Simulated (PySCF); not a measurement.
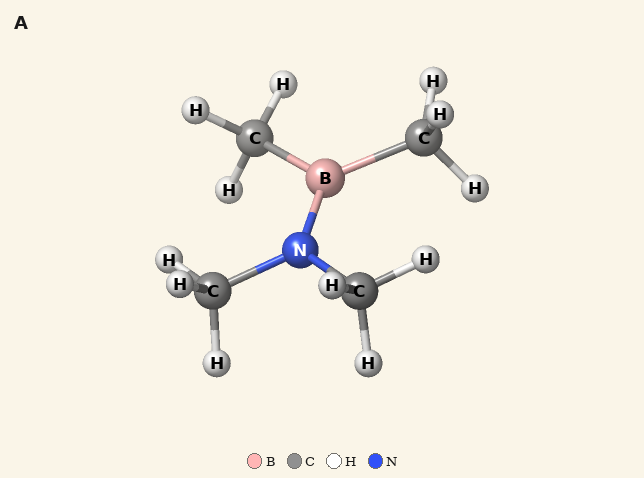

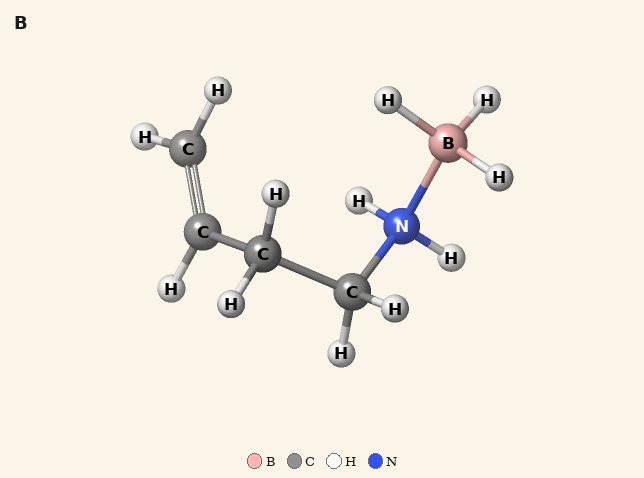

2 stationary structures of one formula. Geometries: PBE0-D3(BJ)/def2-SVP. Electronic energies: PBE0/pcSseg-1 (PySCF 2.14.0), without zero-point energy. No frequency run is at hand to confirm each as a minimum. Each is one conformer, not always the lowest.

### How are they related?

They are constitutional isomers of C4H12BN: A `CB(C)N(C)C`, B `[BH3-][NH2+]CCC=C`.

### Which is lowest in energy, and by how much?

A is lowest; B lies 48.0 kcal/mol above it.

Cost: of two timed runs behind this (PBE0/pcSseg-1 NMR shielding; inputs of 18 atoms), the shorter needed 20 s of wall time and the longer 24 s, on one thread of Arm Neoverse V1. The hosts were shared, so the times are rough.
